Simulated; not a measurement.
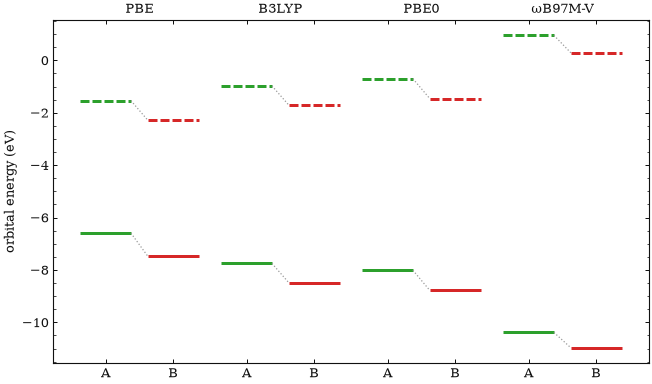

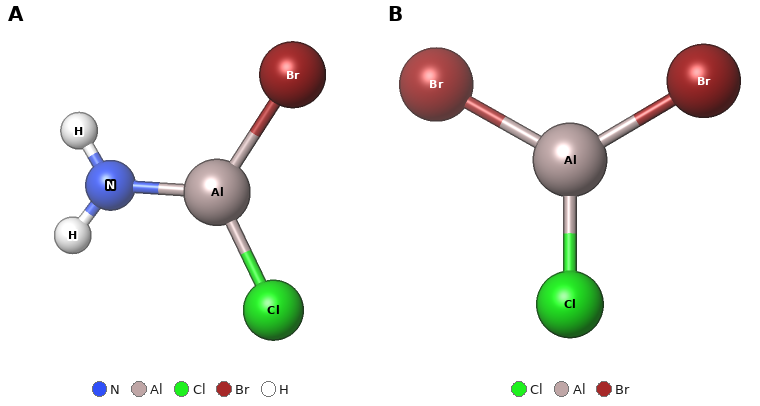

One change: A, AlNH₂BrCl (SMILES [NH2][Al]([Cl])[Br]), becomes B, AlBr₂Cl (SMILES [Cl][Al]([Br])[Br]). NH₂ on Al is replaced by Br. HOMO (solid) and LUMO (dashed) computed in def2-TZVPP at PBE0-D4/def2-TZVP geometries, both minima by their frequencies, gas phase. Empty levels above zero depend strongly on the basis.

### What does the change do to HOMO and LUMO?

PBE: the HOMO falls by 0.89 eV, the LUMO falls by 0.75 eV, and the separation goes from 5.06 to 5.19 eV. B3LYP: the HOMO falls by 0.74 eV, the LUMO falls by 0.74 eV, and the separation goes from 6.78 to 6.78 eV. PBE0: the HOMO falls by 0.77 eV, the LUMO falls by 0.76 eV, and the separation goes from 7.31 to 7.32 eV. ωB97M-V: the HOMO falls by 0.59 eV, the LUMO falls by 0.67 eV, and the separation goes from 11.34 to 11.26 eV.

### Do the functionals agree on the effect?

They agree on the direction for both levels; the HOMO shift lies between −0.89 and −0.59 eV and the LUMO shift between −0.76 and −0.67 eV, while the separations themselves differ by up to 6.3 eV between functionals.
